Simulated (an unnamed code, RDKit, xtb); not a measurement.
# Isomers of C5H2N2OS, a sample narrowed down, part 2 of 2

Which of a sample of isomers of C5H2N2OS is the most stable in the gas at 298.15 K, and what are its properties? The sample is small against all isomers, and the most stable one of this formula need not be in it.

xtb, the unnamed code and PySCF; isolated molecules.

### Step 7. Vibrations and thermal terms

The lowest few in one piece go on as finalists. In this search the thermal terms come from GFN2-xTB at its own nearest minimum. The first, c384a:

File start.xyz:

```xyz
11
c384a
C     -1.371692    -0.316550    -1.749547
C     -0.863344    -0.455153    -0.431981
C     -0.583359     0.559288     0.476272
C     -0.003193    -1.158607     1.719015
C      0.489357    -1.918175     2.891035
N     -1.788073    -0.197453    -2.827827
N     -0.104031     0.146426     1.671430
O      0.574235    -3.122162     2.913206
S     -0.498854    -2.001569     0.270636
H     -0.729255     1.620820     0.269085
H      0.773411    -1.264338     3.749845
```

Run with:

```bash
$ xtb start.xyz --gfn 2 --ohess tight
```

Output:

```text
* xtb version 6.7.1
   ID    Z sym.   atoms
    1    6 C      1-5
    2    7 N      6, 7
    3    8 O      8
    4   16 S      9
    5    1 H      10, 11

           -------------------------------------------------
          |                Calculation Setup                |
           -------------------------------------------------

          program call               : xtb start.xyz --gfn 2 --ohess tight
          coordinate file            : start.xyz
          omp threads                :                     2

           -------------------------------------------------
          |                 G F N 2 - x T B                 |
           -------------------------------------------------

      * Hamiltonian:
        H0-scaling (s, p, d)           1.850000    2.230000    2.230000
        zeta-weighting                 0.500000
      * Dispersion:
        s8                             2.700000
        a1                             0.520000
        a2                             5.000000
        s9                             5.000000
      * Repulsion:
        kExp                           1.500000    1.000000
        rExp                           1.000000
      * Coulomb:
        alpha                          2.000000
        third order                    shell-resolved
        anisotropic                    true
        a3                             3.000000
        a5                             4.000000
        cn-shift                       1.200000
        cn-exp                         4.000000
        max-rad                        5.000000

          ...................................................
          :                      SETUP                      :
          :.................................................:
          :  # basis functions                  44          :
          :  # atomic orbitals                  43          :
          :  # shells                           21          :
          :  # electrons                        44          :
          :  max. iterations                   250          :
          :  Hamiltonian                  GFN2-xTB          :
          :  restarted?                      false          :
          :  GBSA solvation                  false          :
          :  PC potential                    false          :
          :  electronic temp.          300.0000000     K    :
          :  accuracy                    1.0000000          :
          :  -> integral cutoff          0.2500000E+02      :
          :  -> integral neglect         0.1000000E-07      :
          :  -> SCF convergence          0.1000000E-05 Eh   :
          :  -> wf. convergence          0.1000000E-03 e    :
          :  Broyden damping             0.4000000          :
          :  net charge                          0          :
          :  unpaired electrons                  0          :
          ...................................................

[... 7 lines left out ...]
   *** convergence criteria satisfied after 13 iterations ***
[... 28 lines left out ...]
         :: total energy             -24.801505755707 Eh    ::
[... 32 lines left out ...]
          :   energy convergence         0.1000000E-05 Eh   :
          :   grad. convergence          0.8000000E-03 Eh/α :
[... 26 lines left out ...]
 * total energy  :   -24.8015058 Eh     change       -0.1817249E-09 Eh
[... 16 lines left out ...]
 * total energy  :   -24.8036717 Eh     change       -0.2165918E-02 Eh
[... 16 lines left out ...]
 * total energy  :   -24.8038812 Eh     change       -0.2095558E-03 Eh
[... 18 lines left out ...]
 * total energy  :   -24.8039131 Eh     change       -0.3182881E-04 Eh
[... 18 lines left out ...]
 * total energy  :   -24.8039235 Eh     change       -0.1046268E-04 Eh
[... 17 lines left out ...]
 * total energy  :   -24.8039252 Eh     change       -0.1645125E-05 Eh
[... 17 lines left out ...]
 * total energy  :   -24.8039199 Eh     change        0.5252987E-05 Eh
[... 17 lines left out ...]
 * total energy  :   -24.8039260 Eh     change       -0.6100091E-05 Eh
[... 15 lines left out ...]
 * total energy  :   -24.8039257 Eh     change        0.2729968E-06 Eh
[... 15 lines left out ...]
 * total energy  :   -24.8039262 Eh     change       -0.4822870E-06 Eh
[... 4 lines left out ...]
   *** GEOMETRY OPTIMIZATION CONVERGED AFTER 10 ITERATIONS ***
[... 2 lines left out ...]
 total energy gain   :        -0.0024205 Eh       -1.5189 kcal/mol
[... 15 lines left out ...]
 final structure:
[... 36 lines left out ...]
          |                Final Singlepoint                |
[... 18 lines left out ...]
          :  -> SCF convergence          0.1000000E-05 Eh   :
          :  -> wf. convergence          0.1000000E-03 e    :
[... 10 lines left out ...]
   *** convergence criteria satisfied after 3 iterations ***
[... 28 lines left out ...]
         :: total energy             -24.803926223397 Eh    ::
[... 23 lines left out ...]
writing file <hessian>, containing the non-mass-weighted Hessian matrix in atomic units (Eₕ/Bohr²).
[... 56 lines left out ...]
molecular dipole:
[... 82 lines left out ...]
          ...................................................
          :                      SETUP                      :
          :.................................................:
          :  # frequencies                          27      :
          :  # imaginary freq.                       0      :
          :  linear?                             false      :
          :  only rotor calc.                    false      :
          :  symmetry                               cs      :
          :  rotational number                       1      :
          :  scaling factor                  1.0000000      :
          :  rotor cutoff                   50.0000000 cm⁻¹ :
          :  imag. cutoff                  -20.0000000 cm⁻¹ :
          :.................................................:

    mode    ω/cm⁻¹     T·S(HO)/kcal·mol⁻¹    T·S(FR)/kcal·mol⁻¹   T·S(vib)
   ------------------------------------------------------------------------
       1     80.38    -1.15731 ( 86.98%)    -0.91579 ( 13.02%)    -1.12586
       2    107.83    -0.98618 ( 95.58%)    -0.82879 (  4.42%)    -0.97923
       3    137.39    -0.84673 ( 98.28%)    -0.75703 (  1.72%)    -0.84518
       4    170.84    -0.72337 ( 99.27%)    -0.69249 (  0.73%)    -0.72315
       5    246.01    -0.52444 ( 99.83%)    -0.58449 (  0.17%)    -0.52454
   ------------------------------------------------------------------------

   temp. (K)  partition function   enthalpy   heat capacity  entropy
                                   cal/mol     cal/K/mol   cal/K/mol   J/K/mol
 298.15  VIB   85.4                 3247.468     21.519     19.596
         ROT  0.513E+06              888.727      2.981     29.107
         INT  0.438E+08             4136.196     24.500     48.703
         TR   0.497E+26             1481.212      4.968     40.681
         TOT                        5617.4083    29.4676    89.3842   373.9833

       T/K    H(0)-H(T)+PV         H(T)/Eh          T*S/Eh         G(T)/Eh
   ------------------------------------------------------------------------
    298.15    0.895191E-02    0.696788E-01    0.424693E-01    0.272095E-01
   ------------------------------------------------------------------------

         :::::::::::::::::::::::::::::::::::::::::::::::::::::
         ::                  THERMODYNAMIC                  ::
         :::::::::::::::::::::::::::::::::::::::::::::::::::::
         :: total free energy         -24.776716683330 Eh   ::
         ::.................................................::
         :: total energy              -24.803926223395 Eh   ::
         :: zero point energy           0.060726928622 Eh   ::
         :: G(RRHO) w/o ZPVE           -0.033517388557 Eh   ::
         :: G(RRHO) contrib.            0.027209540065 Eh   ::
         :::::::::::::::::::::::::::::::::::::::::::::::::::::

optimized geometry written to: xtbopt.xyz

           -------------------------------------------------
          | TOTAL ENERGY              -24.803926223395 Eh   |
          | TOTAL ENTHALPY            -24.734247384867 Eh   |
          | TOTAL FREE ENERGY         -24.776716683330 Eh   |
          | GRADIENT NORM               0.000156541980 Eh/α |
          | HOMO-LUMO GAP               2.337384409117 eV   |
           -------------------------------------------------

------------------------------------------------------------------------
------------------------------------------------------------------------
 total:
```

### Step 8. Thermal terms of the finalists

As xtb prints them, at 298.15 K, with its own treatment of low modes:

```tsv
label	SMILES	spin	lowest mode (cm⁻¹)	zero-point (kcal/mol)	G − E (kcal/mol)
c384a	N#Cc1cnc(C=O)s1	singlet	80	38.1	17.1
c017a	N#Cc1csc(C=O)n1	singlet	85	38.0	17.0
c339a	N#Cc1nc(C=O)cs1	singlet	86	38.1	17.1
```

### Step 9. Last filter: a higher level

Each finalist gets a single point at CCSD(T)/def2-SVP + MP2/def2-TZVPP - MP2/def2-SVP.

c384a, CCSD(T)/def2-SVP:

File input.yaml:

```yaml
crystal:
  periodic: [false, false, false]
  atoms:
    - symbol: C
      position_ang: [-1.371692, -0.316550, -1.749547]
    - symbol: C
      position_ang: [-0.863344, -0.455153, -0.431981]
    - symbol: C
      position_ang: [-0.583359, 0.559288, 0.476272]
    - symbol: C
      position_ang: [-0.003193, -1.158607, 1.719015]
    - symbol: C
      position_ang: [0.489357, -1.918175, 2.891035]
    - symbol: N
      position_ang: [-1.788073, -0.197453, -2.827827]
    - symbol: N
      position_ang: [-0.104031, 0.146426, 1.671430]
    - symbol: O
      position_ang: [0.574235, -3.122162, 2.913206]
    - symbol: S
      position_ang: [-0.498854, -2.001569, 0.270636]
    - symbol: H
      position_ang: [-0.729255, 1.620820, 0.269085]
    - symbol: H
      position_ang: [0.773411, -1.264338, 3.749845]
basis:
  gaussian:
    orbitals: def2-SVP
correlation:
  method: ccsd_t
  frozen_orbitals: {S: 5, H: 0, C: 1, O: 1, "N": 1}
```

Run with:

```bash
$ dft run input.yaml --threads 2 --pin off --max-ram 5220MiB --events-out events.jsonl --progress --plain --runs-dir runs
```

Output:

```text
Warning: RAYON_NUM_THREADS=2 ignored (pool sized by the plan → 2); use --threads N
Functional definition: HF
  name "HF"
  exchange = exact_x
  correlation = 0
1409 factors; integrals over basis functions are off by at most 1.1e-3 eV
mean field evaluation 1: about -20981.8064 eV, gradient 5.1e1 eV
mean field evaluation 2: about -20982.0803 eV, gradient 5.1e1 eV
mean field evaluation 4: about -20988.8890 eV, gradient 6.0e0 eV
mean field evaluation 8: about -20989.0814 eV, gradient 1.0e0 eV
mean field evaluation 16: about -20989.0903 eV, gradient 1.6e-6 eV
mean field evaluation 32: about -20969.1365 eV, gradient 7.5e1 eV
mean field -20989.09029371 eV, -771.3348413773 hartree, gradient 1.6e-6 eV, S^2 0.000000; 1 other end points of the search recorded, 0 dependent functions left out; unrestricted orbitals would lower it
13 core orbitals not correlated: weight in the atoms' cores, before any rotation towards them, 1.000 or more for the frozen orbitals, at most 0.000 for the correlated occupied ones
reference -20989.09029371 eV, -771.3348413773 hartree; 22, 22 occupied and 105, 105 virtual orbitals, 1409 factors
second order -34.34956807 eV of doubles, -0.00000000 eV of singles
cycle   1  -33.50743121 eV  change    8.4e-1 eV  update   1.7e-1
cycle   2  -34.64795234 eV  change    -1.1e0 eV  update   5.6e-2
cycle   3  -34.92692144 eV  change   -2.8e-1 eV  update   2.7e-2
cycle   4  -34.92372139 eV  change    3.2e-3 eV  update   8.1e-3
cycle   5  -34.92557337 eV  change   -1.9e-3 eV  update   4.3e-3
cycle   6  -34.92894213 eV  change   -3.4e-3 eV  update   1.6e-3
cycle   7  -34.92816013 eV  change    7.8e-4 eV  update   7.4e-4
cycle   8  -34.92766353 eV  change    5.0e-4 eV  update   3.4e-4
cycle   9  -34.92763106 eV  change    3.2e-5 eV  update   1.5e-4
cycle  10  -34.92767860 eV  change   -4.8e-5 eV  update   6.2e-5
cycle  11  -34.92757059 eV  change    1.1e-4 eV  update   2.9e-5
cycle  12  -34.92759609 eV  change   -2.5e-5 eV  update   1.2e-5
perturbative correction -1.61849888 eV, -0.0594787367 hartree
Total energy: -21025.63638867 eV, -772.6778855955 hartree
```

Run time: 63 s. Hardware: 2 threads of Arm Neoverse V2, shared host; peak memory 1.1 GiB.

### Step 10. c384a at MP2/def2-TZVPP

File input.yaml:

```yaml
crystal:
  periodic: [false, false, false]
  atoms:
    - {symbol: C, position_ang: [-1.371692, -0.316550, -1.749547]}
    - {symbol: C, position_ang: [-0.863344, -0.455153, -0.431981]}
    - {symbol: C, position_ang: [-0.583359, 0.559288, 0.476272]}
    - {symbol: C, position_ang: [-0.003193, -1.158607, 1.719015]}
    - {symbol: C, position_ang: [0.489357, -1.918175, 2.891035]}
    - {symbol: "N", position_ang: [-1.788073, -0.197453, -2.827827]}
    - {symbol: "N", position_ang: [-0.104031, 0.146426, 1.671430]}
    - {symbol: O, position_ang: [0.574235, -3.122162, 2.913206]}
    - {symbol: S, position_ang: [-0.498854, -2.001569, 0.270636]}
    - {symbol: H, position_ang: [-0.729255, 1.620820, 0.269085]}
    - {symbol: H, position_ang: [0.773411, -1.264338, 3.749845]}
basis:
  gaussian:
    orbitals: def2-TZVPP
magnetization:
  spin_polarized: false
  initial_magnetization: 0
correlation:
  method: mp2
  frozen_orbitals: {S: 5, H: 0, C: 1, O: 1, "N": 1}
```

Run with:

```bash
$ dft run input.yaml --threads 2 --pin off --max-ram 5220MiB --events-out events.jsonl --progress --plain --runs-dir runs
```

Output:

```text
Warning: RAYON_NUM_THREADS=2 ignored (pool sized by the plan → 2); use --threads N
[... 4 set-up lines as earlier in the session ...]
1988 factors; integrals over basis functions are off by at most 1.2e-3 eV
mean field evaluation 1: about -20996.8275 eV, gradient 5.3e1 eV
mean field evaluation 2: about -20997.4544 eV, gradient 5.3e1 eV
mean field evaluation 4: about -21004.4431 eV, gradient 6.8e0 eV
mean field evaluation 8: about -21004.6758 eV, gradient 1.1e0 eV
mean field evaluation 16: about -21004.6873 eV, gradient 1.7e-6 eV
mean field -21004.68725195 eV, -771.9080190208 hartree, gradient 2.0e-6 eV, S^2 0.000000; 1 other end points of the search recorded, 0 dependent functions left out; unrestricted orbitals would lower it
13 core orbitals not correlated: weight in the atoms' cores, before any rotation towards them, 1.000 or more for the frozen orbitals, at most 0.000 for the correlated occupied ones
reference -21004.68725195 eV, -771.9080190208 hartree; 22, 22 occupied and 283, 283 virtual orbitals, 1988 factors
second order -42.16734771 eV of doubles, -0.00000000 eV of singles
Total energy: -21046.85459966 eV, -773.4576404672 hartree
```

Wall time 21 s (2 threads of Arm Neoverse V2, shared host); peak memory 1.1 GiB.

### Step 11. c017a at CCSD(T)/def2-SVP

File input.yaml:

```yaml
crystal:
  periodic: [false, false, false]
  atoms:
    - {symbol: C, position_ang: [-0.193442, -0.363741, -1.721846]}
    - {symbol: C, position_ang: [-0.349991, -0.333647, -0.296056]}
    - {symbol: C, position_ang: [-0.676869, 0.805843, 0.424661]}
    - {symbol: C, position_ang: [-0.366201, -1.219177, 1.716321]}
    - {symbol: C, position_ang: [-0.257339, -2.227212, 2.795531]}
    - {symbol: "N", position_ang: [-0.072058, -0.363825, -2.875540]}
    - {symbol: N, position_ang: [-0.178833, -1.466008, 0.450499]}
    - {symbol: O, position_ang: [-0.436255, -1.970391, 3.961218]}
    - {symbol: S, position_ang: [-0.773460, 0.447608, 2.095782]}
    - {symbol: H, position_ang: [-0.856147, 1.805911, 0.033012]}
    - {symbol: H, position_ang: [0.006214, -3.245453, 2.422250]}
basis:
  gaussian: {orbitals: def2-SVP}
correlation: {method: ccsd_t, frozen_orbitals: {S: 5, H: 0, C: 1, O: 1, "N": 1}}
```

Run with:

```bash
$ dft run input.yaml --threads 2 --pin off --max-ram 5220MiB --events-out events.jsonl --progress --plain --runs-dir runs
```

Output:

```text
Warning: RAYON_NUM_THREADS=2 ignored (pool sized by the plan → 2); use --threads N
[... 4 set-up lines as earlier in the session ...]
1410 factors; integrals over basis functions are off by at most 1.4e-3 eV
mean field evaluation 1: about -20982.1052 eV, gradient 5.0e1 eV
mean field evaluation 2: about -20982.3796 eV, gradient 5.0e1 eV
mean field evaluation 4: about -20988.9368 eV, gradient 5.9e0 eV
mean field evaluation 8: about -20989.1234 eV, gradient 4.4e-1 eV
mean field evaluation 16: about -20982.1059 eV, gradient 5.0e1 eV
mean field -20989.12542598 eV, -771.3361324646 hartree, gradient 1.6e-6 eV, S^2 0.000000; 0 other end points of the search recorded, 0 dependent functions left out; unrestricted orbitals would lower it
13 core orbitals not correlated: weight in the atoms' cores, before any rotation towards them, 1.000 or more for the frozen orbitals, at most 0.000 for the correlated occupied ones
reference -20989.12542598 eV, -771.3361324646 hartree; 22, 22 occupied and 105, 105 virtual orbitals, 1410 factors
second order -34.30573729 eV of doubles, -0.00000000 eV of singles
cycle   1  -33.50313998 eV  change    8.0e-1 eV  update   1.7e-1
cycle   2  -34.63171886 eV  change    -1.1e0 eV  update   5.5e-2
cycle   3  -34.90530038 eV  change   -2.7e-1 eV  update   2.6e-2
cycle   4  -34.90098550 eV  change    4.3e-3 eV  update   7.5e-3
cycle   5  -34.90446547 eV  change   -3.5e-3 eV  update   3.6e-3
cycle   6  -34.90720089 eV  change   -2.7e-3 eV  update   1.2e-3
cycle   7  -34.90641677 eV  change    7.8e-4 eV  update   5.6e-4
cycle   8  -34.90608593 eV  change    3.3e-4 eV  update   2.4e-4
cycle   9  -34.90608462 eV  change    1.3e-6 eV  update   1.1e-4
cycle  10  -34.90609592 eV  change   -1.1e-5 eV  update   4.5e-5
perturbative correction -1.60489933 eV, -0.0589789624 hartree
Total energy: -21025.63642123 eV, -772.6778867920 hartree
```

Wall time 59 s (2 threads of Arm Neoverse V2, shared host); peak memory 1.1 GiB.

For c384a, c017a, c339a the log finds that unrestricted Hartree-Fock orbitals lie lower, a sign to watch the closed-shell reference there.

### Step 12. Putting it together

Energies in kcal/mol from c017a; G adds the thermal terms to the CCSD(T)/def2-SVP + MP2/def2-TZVPP - MP2/def2-SVP energy. The columns left of the relaxed level are at the tight-binding geometries.

```tsv
label	SMILES	spin	GFN2-xTB	HF/STO-3G	r2SCAN-D4/def2-SVP	B3LYP/def2-SVP	HF/def2-SVP	MP2/def2-SVP	CCSD(T)/def2-SVP + MP2/def2-TZVPP - MP2/def2-SVP	G	share at equilibrium	T1
c017a	N#Cc1csc(C=O)n1	singlet	0.0	0.0	0.0	0.0	0.0	0.0	0.0	0.0	67.0 %	0.016
c384a	N#Cc1cnc(C=O)s1	singlet	-1.3	0.9	-0.8	-0.3	0.8	-0.2	0.4	0.5	30.9 %	0.016
c339a	N#Cc1nc(C=O)cs1	singlet	-0.4	1.2	1.8	1.4	2.1	1.6	2.0	2.1	2.1 %	0.016
```

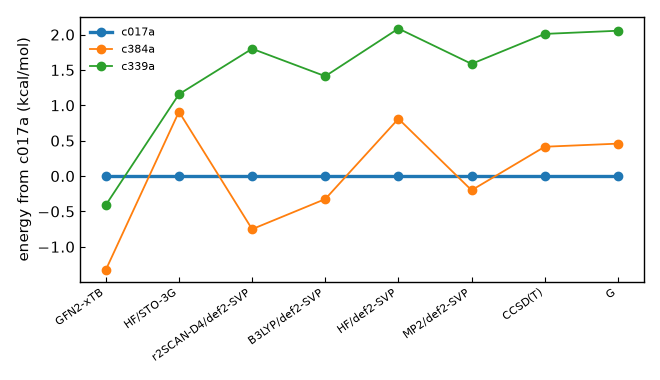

The finalists at each level, measured from c017a.

Lowest found: c017a, `N#Cc1csc(C=O)n1`, a singlet. Bond lengths: C1–C2 1.435 Å, C2–C3 1.387 Å, C4–C5 1.481 Å, C1–N6 1.160 Å, C2–N7 1.367 Å, C4–N7 1.303 Å, C5–O8 1.207 Å, C3–S9 1.712 Å, C4–S9 1.757 Å, C3–H10 1.089 Å, C5–H11 1.116 Å. Some angles: C1–C2–C3 124.0°, C1–C2–N7 120.8°, C3–C2–N7 115.2°, C2–C1–N6 178.8°, C2–C3–S9 110.4°, C4–C5–O8 123.2°, C5–C4–N7 124.6°, C5–C4–S9 120.4°, N7–C4–S9 115.0°, C2–N7–C4 110.8°.

```xyz
11

C    -0.1934   -0.3637   -1.7218
C    -0.3500   -0.3336   -0.2961
C    -0.6769    0.8058    0.4247
C    -0.3662   -1.2192    1.7163
C    -0.2573   -2.2272    2.7955
N    -0.0721   -0.3638   -2.8755
N    -0.1788   -1.4660    0.4505
O    -0.4363   -1.9704    3.9612
S    -0.7735    0.4476    2.0958
H    -0.8561    1.8059    0.0330
H     0.0062   -3.2455    2.4223
```

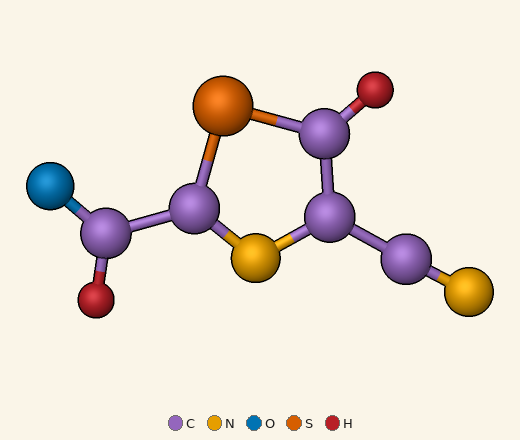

The lowest structure found, seen from a chosen angle (carbon purple, nitrogen amber, oxygen blue, sulfur orange, hydrogen red).

### Step 13. Results

This closing draws on all 2 parts.

| quantity | value |
| --- | --- |
| lowest structure found | N#Cc1csc(C=O)n1, singlet |
| next finalist | N#Cc1cnc(C=O)s1, singlet, 0.5 kcal/mol higher in G |
| share at equilibrium, among the finalists | 67.0 % |
| funnel | 4 starts, 4 minima at GFN2-xTB, 7 screening runs, 3 relaxed, 3 ranked |

The lowest structure found is `N#Cc1csc(C=O)n1`. Its margin of 0.5 kcal/mol is inside the likely error of CCSD(T)/def2-SVP + MP2/def2-TZVPP - MP2/def2-SVP with harmonic terms (about 1.5 kcal/mol), so the order of the first two is not settled. HF/STO-3G and HF/def2-SVP already put its bonding pattern lowest among the structures in one piece; GFN2-xTB, r2SCAN-D4/def2-SVP, B3LYP/def2-SVP and MP2/def2-SVP favour the singlet N#Cc1cnc(C=O)s1. Lowest found is not proven lowest: the search is finite, and each finalist counts with one conformer. Patterns outside the rules of the enumeration were met only by chance.
